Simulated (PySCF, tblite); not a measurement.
# C₂H₆CoO₂ (quartet): changes of charge, part 2 of 4

tblite 0.8.0 and PySCF 2.14.0. Atoms count from 0. Earlier steps stand in the parts before.

## 8. Vibrational analysis with GFN2-xTB

Job settings and geometry (Å):

```
{"job": {"kind": "ir", "xc": "GFN2-xTB", "basis": "xTB"}, "charge": 1, "multiplicity": 3}
Co     0.002472     0.001303    -0.009440
O      0.052764    -0.830128     1.315882
C      0.095567    -1.559088     2.475182
H     -0.746056    -2.263462     2.507958
H      0.032409    -0.889643     3.343059
H      1.035254    -2.124265     2.530506
O     -0.047657     0.833013    -1.334461
C     -0.091913     1.561091    -2.493972
H     -1.030740     2.127540    -2.546794
H     -0.031929     0.891333    -3.361678
H      0.750577     2.263935    -2.529250
```

Output:

```text
mode    cm-1     km/mol
  1      20.0      0.02
  2      86.9      9.95
  3      87.4      9.96
  4     212.0      0.00
  5     212.2      0.00
  6     248.8     44.77
  7     248.8     44.78
  8     499.1      0.00
  9     671.7    132.39
 10    1036.8      0.00
 11    1037.0      0.00
 12    1079.6      4.84
 13    1079.9      4.85
 14    1204.1      0.00
 15    1256.5      1.00
 16    1365.8      0.02
 17    1366.3      0.00
 18    1376.5      0.27
 19    1377.9     58.88
 20    1378.3     64.03
 21    1378.4     80.38
 22    2905.6      0.90
 23    2905.8      0.75
 24    2907.8      2.95
 25    2908.1      2.65
 26    2917.2     91.57
 27    2919.9     14.27
ZPE 207.483  H(298)-E 230.593  G(298)-E 125.729 kJ/mol  S 351.72 J/(mol K)
```

Which atoms move in the most intense modes:

| cm⁻¹ | km/mol | atoms |
| --- | --- | --- |
| 249 | 44.8 | O1 33 %, O6 32 %, Co0 27 % |
| 249 | 44.8 | O1 33 %, O6 32 %, Co0 27 % |
| 672 | 132.4 | Co0 45 %, C7 21 %, C2 21 % |
| 1378 | 58.9 | H3 22 %, H5 21 %, H10 21 %, H8 20 % |
| 1378 | 64.0 | H4 23 %, H9 23 %, H3 19 %, H10 18 % |
| 1378 | 80.4 | H5 22 %, H4 20 %, H8 19 %, H9 16 % |
| 2917 | 91.6 | H4 31 %, H5 27 %, H3 26 % |
| 2920 | 14.3 | H10 28 %, H9 28 %, H8 27 % |

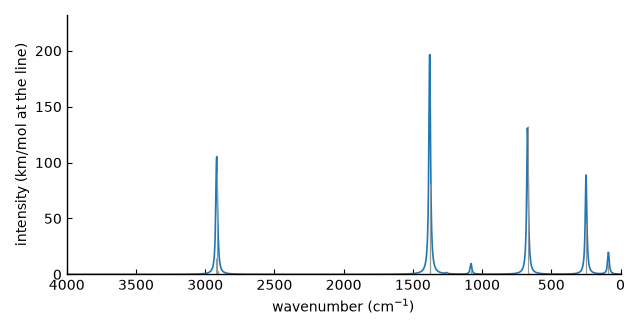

The infrared spectrum from these modes, unscaled. Lines are broadened to a width of 14 cm⁻¹ (Lorentzian).

## 9. Optimising the geometry at BP86-D3(BJ)/def2-SVP

This step treats C₂H₆CoO₂+ (triplet).

The job, as its differences from that of step 8:

```diff
@@ -1,2 +1,2 @@
-{"job": {"kind": "ir", "xc": "GFN2-xTB", "basis": "xTB"}, "charge": 1, "multiplicity": 3}
+{"job": {"xc": "BP86", "basis": "def2-SVP", "d3": "d3bj", "grid": 1, "kind": "geom"}, "charge": 1, "multiplicity": 3}
 Co     0.002472     0.001303    -0.009440
```

Output:

```text
step   0  E = -1612.60769600  max force = 0.064489
step   1  E = -1612.62701539  max force = 0.005451
step   2  E = -1612.62753714  max force = 0.001752
step   3  E = -1612.62755736  max force = 0.000433
step   4  E = -1612.62756353  max force = 0.000339
optimisation converged
```

It took 2.6 min on 1 thread of Arm Neoverse V2, shared host; peak memory 0.49 GiB.

The steps of the relaxation:

| step | energy from step 0 (eV) | largest force component (eV/Å) |
| --- | --- | --- |
| 0 | 0.0000 | 3.3162 |
| 1 | -0.5257 | 0.2803 |
| 2 | -0.5399 | 0.0901 |
| 3 | -0.5405 | 0.0223 |
| 4 | -0.5406 | 0.0174 |

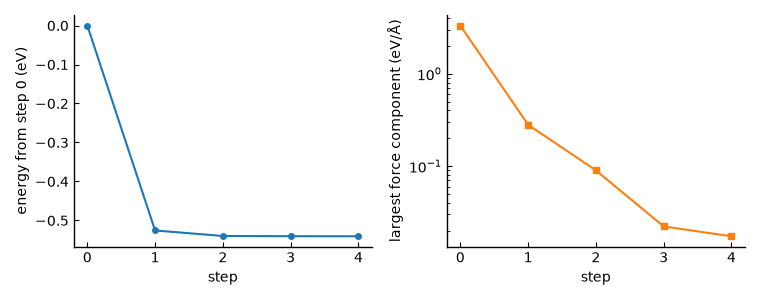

Energy and force, step by step.

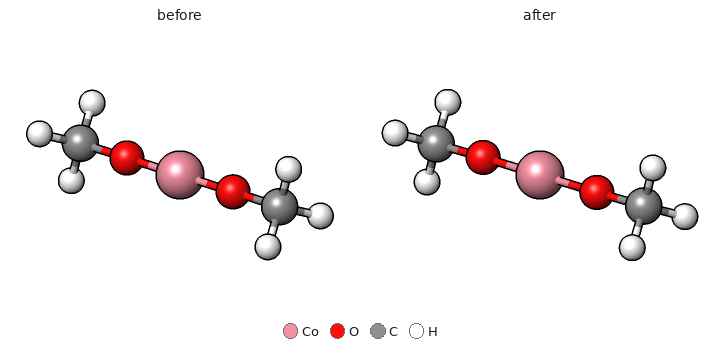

Before and after, at one scale.

Distances of close pairs at the start and the end, largest changes first:

| bond | before (Å) | after (Å) | change (Å) |
| --- | --- | --- | --- |
| Co0–O6 | 1.565 | 1.679 | +0.114 |
| Co0–O1 | 1.565 | 1.679 | +0.114 |
| C7–H8 | 1.098 | 1.118 | +0.020 |
| C2–H5 | 1.098 | 1.118 | +0.020 |
| C7–H9 | 1.098 | 1.117 | +0.019 |
| C2–H4 | 1.098 | 1.117 | +0.019 |
| O6–C7 | 1.370 | 1.387 | +0.017 |
| O1–C2 | 1.370 | 1.387 | +0.017 |

The final coordinates are the input of the step that follows.

| at the end point | value |
| --- | --- |
| point group (found at 0.08 Å tolerance) | D3d |
| rotational constants (GHz, main isotopes) | 75.773, 1.294, 1.293 |
| ⟨S²⟩ | 2.082 |

## 10. Single point (C₂H₆CoO₂ (quartet)): PBE0-D3(BJ)/ma-def2-SVP

Geometry: BP86-D3(BJ)/def2-SVP, that of another charge or spin state.

Job settings and geometry (Å):

```
{"job": {"kind": "sp", "xc": "PBE0", "basis": "ma-def2-SVP", "d3": "d3bj", "grid": 2}, "charge": 0, "multiplicity": 4}
Co     0.002465     0.001165    -0.009313
O      0.041334    -0.898226     1.408141
C      0.055659    -1.652636     2.571635
H     -0.795980    -2.366662     2.596897
H      0.019228    -0.966058     3.452271
H      1.026609    -2.202698     2.634806
O     -0.036587     0.900563    -1.426756
C     -0.052137     1.654549    -2.590512
H     -1.022195     2.206467    -2.651533
H     -0.019084     0.967673    -3.471026
H      0.800662     2.367111    -2.617865
```

Output:

```text
coarse grid: 43112 points
cycle   1  E = -1592.1408271091  dE =  1.931e+01  |g| = 3.942e+00  |ddm| = 2.107e+01
cycle   2  E = -1536.4119592079  dE =  5.573e+01  |g| = 8.016e+00  |ddm| = 2.241e+02
cycle   3  E = -1603.0215815235  dE = -6.661e+01  |g| = 3.816e+00  |ddm| = 2.062e+02
cycle   4  E = -1608.1492967228  dE = -5.128e+00  |g| = 2.912e+00  |ddm| = 2.058e+01
cycle   5  E = -1608.2060825993  dE = -5.679e-02  |g| = 3.065e+00  |ddm| = 2.741e+00
cycle   6  E = -1608.6005034887  dE = -3.944e-01  |g| = 2.902e+00  |ddm| = 1.448e+00
cycle   7  E = -1608.7228903178  dE = -1.224e-01  |g| = 2.869e+00  |ddm| = 1.122e-01
cycle   8  E = -1608.4227714249  dE =  3.001e-01  |g| = 2.945e+00  |ddm| = 1.297e+00
cycle   9  E = -1608.7002925621  dE = -2.775e-01  |g| = 2.855e+00  |ddm| = 1.239e+00
cycle  10  E = -1586.6529382397  dE =  2.205e+01  |g| = 4.701e+00  |ddm| = 2.382e+01
cycle  11  E = -1608.5247175856  dE = -2.187e+01  |g| = 2.836e+00  |ddm| = 2.392e+01
...
cycle  42  E = -1612.2239730229  dE = -1.492e-03  |g| = 9.942e-03  |ddm| = 1.156e-01
cycle  43  E = -1612.2240716803  dE = -9.866e-05  |g| = 3.948e-03  |ddm| = 2.604e-02
cycle  44  E = -1612.2241513195  dE = -7.964e-05  |g| = 3.372e-03  |ddm| = 1.956e-02
cycle  45  E = -1612.2242327231  dE = -8.140e-05  |g| = 2.918e-03  |ddm| = 2.294e-02
cycle  46  E = -1612.2243198603  dE = -8.714e-05  |g| = 2.131e-03  |ddm| = 3.084e-02
cycle  47  E = -1612.2244013307  dE = -8.147e-05  |g| = 1.427e-03  |ddm| = 4.638e-02
cycle  48  E = -1612.2244226518  dE = -2.132e-05  |g| = 3.733e-04  |ddm| = 2.967e-02
cycle  49  E = -1612.2244240292  dE = -1.377e-06  |g| = 2.375e-04  |ddm| = 8.370e-03
cycle  50  E = -1612.2244240861  dE = -5.690e-08  |g| = 8.641e-05  |ddm| = 1.224e-03
cycle  51  E = -1612.2244240952  dE = -9.157e-09  |g| = 5.518e-05  |ddm| = 3.770e-04
converged SCF energy = -1612.2244240952
```

Wall time 2.2 min (1 thread of Arm Neoverse V2, shared host); peak memory 0.62 GiB.

## 11. Single point (C2H6CoO2+ (triplet)): PBE0-D3(BJ)/ma-def2-SVP

Geometry: BP86-D3(BJ)/def2-SVP.

The job, as its differences from that of step 10:

```diff
@@ -1,2 +1,2 @@
-{"job": {"kind": "sp", "xc": "PBE0", "basis": "ma-def2-SVP", "d3": "d3bj", "grid": 2}, "charge": 0, "multiplicity": 4}
+{"job": {"kind": "sp", "xc": "PBE0", "basis": "ma-def2-SVP", "d3": "d3bj", "grid": 2}, "charge": 1, "multiplicity": 3}
 Co     0.002465     0.001165    -0.009313
```

Output:

```text
final grid: 90360 points
cycle   1  E = -1611.8949626855  dE =  2.291e-06  |g| = 2.331e-03  |ddm| = 2.972e-03
cycle   2  E = -1611.8949154863  dE =  4.720e-05  |g| = 1.035e-02  |ddm| = 1.220e-02
cycle   3  E = -1611.8949651041  dE = -4.962e-05  |g| = 5.718e-04  |ddm| = 9.804e-03
cycle   4  E = -1611.8949652285  dE = -1.244e-07  |g| = 7.809e-05  |ddm| = 7.905e-04
cycle   5  E = -1611.8949652668  dE = -3.825e-08  |g| = 7.658e-05  |ddm| = 4.141e-04
cycle   6  E = -1611.8949653722  dE = -1.054e-07  |g| = 6.681e-05  |ddm| = 1.253e-03
cycle   7  E = -1611.8949655141  dE = -1.419e-07  |g| = 5.409e-05  |ddm| = 2.091e-03
cycle   8  E = -1611.8949655826  dE = -6.841e-08  |g| = 4.856e-05  |ddm| = 1.232e-03
cycle   9  E = -1611.8949656259  dE = -4.329e-08  |g| = 4.611e-05  |ddm| = 7.795e-04
cycle  10  E = -1611.8949656565  dE = -3.061e-08  |g| = 4.524e-05  |ddm| = 5.042e-04
cycle  11  E = -1611.8949656758  dE = -1.936e-08  |g| = 4.493e-05  |ddm| = 2.971e-04
cycle  12  E = -1611.8949657001  dE = -2.431e-08  |g| = 4.525e-05  |ddm| = 3.641e-04
cycle  13  E = -1611.8949657226  dE = -2.245e-08  |g| = 4.444e-05  |ddm| = 3.376e-04
cycle  14  E = -1611.8949657600  dE = -3.741e-08  |g| = 4.462e-05  |ddm| = 5.640e-04
cycle  15  E = -1611.8949657980  dE = -3.797e-08  |g| = 4.390e-05  |ddm| = 5.653e-04
cycle  16  E = -1611.8949659295  dE = -1.315e-07  |g| = 4.414e-05  |ddm| = 1.994e-03
cycle  17  E = -1611.8949661488  dE = -2.193e-07  |g| = 4.195e-05  |ddm| = 3.447e-03
cycle  18  E = -1611.8949666214  dE = -4.726e-07  |g| = 4.011e-05  |ddm| = 8.045e-03
cycle  19  E = -1611.8949668287  dE = -2.073e-07  |g| = 3.751e-05  |ddm| = 3.860e-03
cycle  20  E = -1611.8949672495  dE = -4.208e-07  |g| = 3.523e-05  |ddm| = 8.707e-03
cycle  21  E = -1611.8949680784  dE = -8.289e-07  |g| = 7.826e-05  |ddm| = 2.437e-02
cycle  22  E = -1611.8949681560  dE = -7.765e-08  |g| = 1.609e-04  |ddm| = 3.791e-03
cycle  23  E = -1611.8949682099  dE = -5.388e-08  |g| = 1.632e-04  |ddm| = 2.833e-03
cycle  24  E = -1611.8949682099  dE =  2.069e-11  |g| = 1.561e-04  |ddm| = 6.269e-05
cycle  25  E = -1611.8949683015  dE = -9.161e-08  |g| = 1.922e-04  |ddm| = 6.312e-03
cycle  26  E = -1611.8949681932  dE =  1.082e-07  |g| = 1.237e-04  |ddm| = 7.355e-03
cycle  27  E = -1611.8949680400  dE =  1.533e-07  |g| = 5.277e-05  |ddm| = 7.096e-03
cycle  28  E = -1611.8949678163  dE =  2.237e-07  |g| = 2.494e-05  |ddm| = 7.909e-03
cycle  29  E = -1611.8949678876  dE = -7.131e-08  |g| = 2.737e-05  |ddm| = 2.312e-03
cycle  30  E = -1611.8949679803  dE = -9.277e-08  |g| = 2.474e-05  |ddm| = 3.271e-03
cycle  31  E = -1611.8949681169  dE = -1.365e-07  |g| = 1.916e-05  |ddm| = 5.537e-03
cycle  32  E = -1611.8949682212  dE = -1.043e-07  |g| = 2.077e-05  |ddm| = 5.151e-03
cycle  33  E = -1611.8949682758  dE = -5.465e-08  |g| = 2.247e-05  |ddm| = 3.323e-03
cycle  34  E = -1611.8949682733  dE =  2.536e-09  |g| = 1.584e-05  |ddm| = 2.363e-04
converged SCF energy = -1611.8949682733
```

Run time: 4.9 min. Hardware: 1 thread of Arm Neoverse V2, shared host; peak memory 0.94 GiB.

## 12. Single point (C2H6CoO2 (quartet)): PBE0-D3(BJ)/ma-def2-SVP in dichloromethane

Geometry: BP86-D3(BJ)/def2-SVP.

Job settings and geometry (Å):

```
{"job": {"kind": "sp", "xc": "PBE0", "basis": "ma-def2-SVP", "d3": "d3bj", "grid": 2, "solvent": "dichloromethane"}, "charge": 0, "multiplicity": 4}
Co     0.264036    -0.004478    -0.021158
O      0.246611    -0.943121     1.409942
C      0.061755    -1.632048     2.590586
H     -0.844159    -2.286331     2.550822
H     -0.067442    -0.938531     3.458196
H      0.935854    -2.290014     2.821055
O      0.202641     0.937923    -1.449983
C     -0.125616     1.634289    -2.595650
H     -1.133202     2.112957    -2.518196
H     -0.142904     0.967630    -3.493257
H      0.612326     2.448014    -2.803437
```

Output:

```text
final grid: 90360 points
cycle   1  E = -1612.2300960625  dE = -1.130e-04  |g| = 1.025e-02  |ddm| = 7.690e-02
cycle   2  E = -1612.2300036401  dE =  9.242e-05  |g| = 1.885e-02  |ddm| = 2.445e-02
cycle   3  E = -1612.2301356366  dE = -1.320e-04  |g| = 4.751e-03  |ddm| = 2.232e-02
cycle   4  E = -1612.2301433255  dE = -7.689e-06  |g| = 7.202e-04  |ddm| = 7.322e-03
cycle   5  E = -1612.2301435066  dE = -1.811e-07  |g| = 2.913e-04  |ddm| = 1.230e-03
cycle   6  E = -1612.2301435530  dE = -4.646e-08  |g| = 6.716e-05  |ddm| = 4.786e-04
cycle   7  E = -1612.2301435623  dE = -9.286e-09  |g| = 4.605e-05  |ddm| = 2.257e-04
converged SCF energy = -1612.2301435623
```

Run time: 6.7 s. Hardware: 1 thread of Arm Neoverse V2, shared host; peak memory 0.62 GiB.

## 13. Single point (C2H6CoO2+ (triplet)): PBE0-D3(BJ)/ma-def2-SVP in dichloromethane

Geometry: BP86-D3(BJ)/def2-SVP.

Job settings and geometry (Å):

```
{"job": {"kind": "sp", "xc": "PBE0", "basis": "ma-def2-SVP", "d3": "d3bj", "grid": 2, "solvent": "dichloromethane"}, "charge": 1, "multiplicity": 3}
Co     0.002465     0.001165    -0.009313
O      0.041334    -0.898226     1.408141
C      0.055659    -1.652636     2.571635
H     -0.795980    -2.366662     2.596897
H      0.019228    -0.966058     3.452271
H      1.026609    -2.202698     2.634806
O     -0.036587     0.900563    -1.426756
C     -0.052137     1.654549    -2.590512
H     -1.022195     2.206467    -2.651533
H     -0.019084     0.967673    -3.471026
H      0.800662     2.367111    -2.617865
```

Output:

```text
final grid: 90360 points
cycle   1  E = -1611.9676361566  dE = -1.250e-04  |g| = 1.574e-02  |ddm| = 5.336e-02
cycle   2  E = -1611.9668071992  dE =  8.290e-04  |g| = 5.140e-02  |ddm| = 1.155e-01
cycle   3  E = -1611.9677329334  dE = -9.257e-04  |g| = 4.519e-03  |ddm| = 7.907e-02
cycle   4  E = -1611.9677408536  dE = -7.920e-06  |g| = 1.200e-03  |ddm| = 3.841e-03
cycle   5  E = -1611.9677416258  dE = -7.722e-07  |g| = 2.187e-04  |ddm| = 1.993e-03
cycle   6  E = -1611.9677418066  dE = -1.808e-07  |g| = 1.516e-04  |ddm| = 1.108e-03
cycle   7  E = -1611.9677418942  dE = -8.760e-08  |g| = 1.898e-04  |ddm| = 6.428e-04
cycle   8  E = -1611.9677419955  dE = -1.013e-07  |g| = 1.476e-04  |ddm| = 6.970e-04
cycle   9  E = -1611.9677421415  dE = -1.459e-07  |g| = 1.171e-04  |ddm| = 1.120e-03
cycle  10  E = -1611.9677424288  dE = -2.873e-07  |g| = 7.180e-05  |ddm| = 3.023e-03
cycle  11  E = -1611.9677425615  dE = -1.327e-07  |g| = 3.199e-05  |ddm| = 2.750e-03
cycle  12  E = -1611.9677425805  dE = -1.899e-08  |g| = 2.296e-05  |ddm| = 8.833e-04
cycle  13  E = -1611.9677425856  dE = -5.179e-09  |g| = 2.108e-05  |ddm| = 2.956e-04
converged SCF energy = -1611.9677425856
```

It took 11 s on 1 thread of Arm Neoverse V2, shared host; peak memory 0.63 GiB.

## 14. Single point (C2H6CoO2 (quartet)): PBE0-D3(BJ)/ma-def2-SVP in water

Geometry: BP86-D3(BJ)/def2-SVP.

Job settings and geometry (Å):

```
{"job": {"kind": "sp", "xc": "PBE0", "basis": "ma-def2-SVP", "d3": "d3bj", "grid": 2, "solvent": "water"}, "charge": 0, "multiplicity": 4}
Co     0.264036    -0.004478    -0.021158
O      0.246611    -0.943121     1.409942
C      0.061755    -1.632048     2.590586
H     -0.844159    -2.286331     2.550822
H     -0.067442    -0.938531     3.458196
H      0.935854    -2.290014     2.821055
O      0.202641     0.937923    -1.449983
C     -0.125616     1.634289    -2.595650
H     -1.133202     2.112957    -2.518196
H     -0.142904     0.967630    -3.493257
H      0.612326     2.448014    -2.803437
```

Output:

```text
final grid: 90360 points
cycle   1  E = -1612.2306483964  dE = -1.629e-04  |g| = 1.213e-02  |ddm| = 9.154e-02
cycle   2  E = -1612.2305169830  dE =  1.314e-04  |g| = 2.246e-02  |ddm| = 2.897e-02
cycle   3  E = -1612.2307036713  dE = -1.867e-04  |g| = 5.628e-03  |ddm| = 2.681e-02
cycle   4  E = -1612.2307144398  dE = -1.077e-05  |g| = 8.400e-04  |ddm| = 8.633e-03
cycle   5  E = -1612.2307146896  dE = -2.498e-07  |g| = 3.570e-04  |ddm| = 1.493e-03
cycle   6  E = -1612.2307147592  dE = -6.966e-08  |g| = 7.983e-05  |ddm| = 5.875e-04
cycle   7  E = -1612.2307147722  dE = -1.291e-08  |g| = 5.221e-05  |ddm| = 2.597e-04
cycle   8  E = -1612.2307147771  dE = -4.957e-09  |g| = 4.197e-05  |ddm| = 1.314e-04
converged SCF energy = -1612.2307147771
```

Wall time 7.3 s (1 thread of Arm Neoverse V2, shared host); peak memory 0.62 GiB.

## 15. Single point (C₂H₆CoO₂+ (triplet)): PBE0-D3(BJ)/ma-def2-SVP in water

Geometry: BP86-D3(BJ)/def2-SVP.

Job settings and geometry (Å):

```
{"job": {"kind": "sp", "xc": "PBE0", "basis": "ma-def2-SVP", "d3": "d3bj", "grid": 2, "solvent": "water"}, "charge": 1, "multiplicity": 3}
Co     0.002465     0.001165    -0.009313
O      0.041334    -0.898226     1.408141
C      0.055659    -1.652636     2.571635
H     -0.795980    -2.366662     2.596897
H      0.019228    -0.966058     3.452271
H      1.026609    -2.202698     2.634806
O     -0.036587     0.900563    -1.426756
C     -0.052137     1.654549    -2.590512
H     -1.022195     2.206467    -2.651533
H     -0.019084     0.967673    -3.471026
H      0.800662     2.367111    -2.617865
```

Output:

```text
final grid: 90360 points
cycle   1  E = -1611.9757008079  dE = -1.659e-04  |g| = 1.791e-02  |ddm| = 6.029e-02
cycle   2  E = -1611.9746319714  dE =  1.069e-03  |g| = 5.842e-02  |ddm| = 1.321e-01
cycle   3  E = -1611.9758258519  dE = -1.194e-03  |g| = 4.969e-03  |ddm| = 8.994e-02
cycle   4  E = -1611.9758354185  dE = -9.567e-06  |g| = 1.291e-03  |ddm| = 4.224e-03
cycle   5  E = -1611.9758363814  dE = -9.629e-07  |g| = 2.682e-04  |ddm| = 2.137e-03
cycle   6  E = -1611.9758366372  dE = -2.558e-07  |g| = 1.688e-04  |ddm| = 1.366e-03
cycle   7  E = -1611.9758367947  dE = -1.575e-07  |g| = 2.475e-04  |ddm| = 1.003e-03
cycle   8  E = -1611.9758369469  dE = -1.522e-07  |g| = 1.592e-04  |ddm| = 8.782e-04
cycle   9  E = -1611.9758371404  dE = -1.936e-07  |g| = 1.300e-04  |ddm| = 1.319e-03
cycle  10  E = -1611.9758374824  dE = -3.419e-07  |g| = 8.711e-05  |ddm| = 3.126e-03
cycle  11  E = -1611.9758376729  dE = -1.905e-07  |g| = 3.780e-05  |ddm| = 3.300e-03
cycle  12  E = -1611.9758377003  dE = -2.740e-08  |g| = 2.671e-05  |ddm| = 1.080e-03
cycle  13  E = -1611.9758377076  dE = -7.278e-09  |g| = 2.493e-05  |ddm| = 3.451e-04
converged SCF energy = -1611.9758377076
```

It took 11 s on 1 thread of Arm Neoverse V2, shared host; peak memory 0.63 GiB.

(Continued in part 3 of 4.)
